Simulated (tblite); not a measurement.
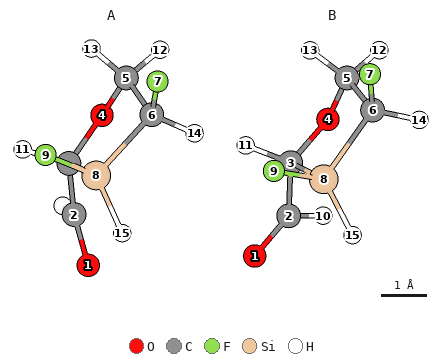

Two geometries of C4H6F2O2Si, drawn at one scale. One is the start of a relaxation, the other its converged end. Style: ball-and-stick. Shown from a free direction.

All numbers below come from GFN2-xTB geometry optimisation, gas phase (tblite). 

Which of the two is the end point?

Structure B is the relaxed one. The atom that moves furthest after the best rigid fit is O1 (1.27 Å). Largest moves by element: O 1.27 Å, H 0.97 Å, F 0.40 Å, Si 0.18 Å, C 0.15 Å. Some distances before and after: C3–O4 1.472 → 1.420 Å, C6–Si8 1.885 → 1.928 Å, C3–Si8 1.890 → 1.933 Å, O1–C2 1.243 → 1.201 Å. Bond angles that change, for instance: C2–C3–O4 105.3° → 110.0°, O4–C3–Si8 110.2° → 105.7°, O4–C3–H11 106.4° → 110.8°. Groups turn about C2–C3 by about 65°. After 93 geometry steps the energy has fallen by 9.44 kcal/mol. Cost: 1.1 s on 1 thread of Arm Neoverse N1 (shared host).
